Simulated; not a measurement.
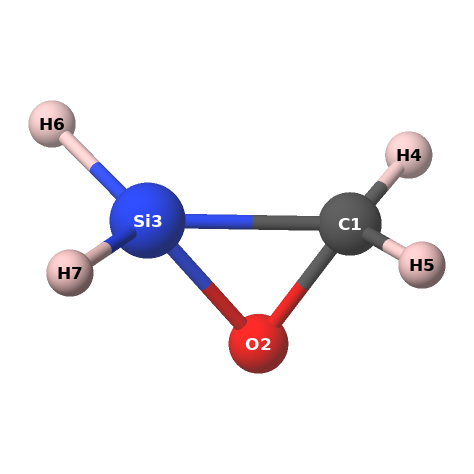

Atoms carry their numbers in the input. Computed geometry: PBE0-D4/def2-TZVP optimisation. No frequency run is at hand to confirm it as a minimum.

> Which bond is the longest?

C1–Si3, 1.804 Å.

The PBE0-D4/def2-TZVP run behind this (7 atoms in its input) took 12 s of wall time on 2 threads of Arm Neoverse V1. The host was shared, and the program was a development build.
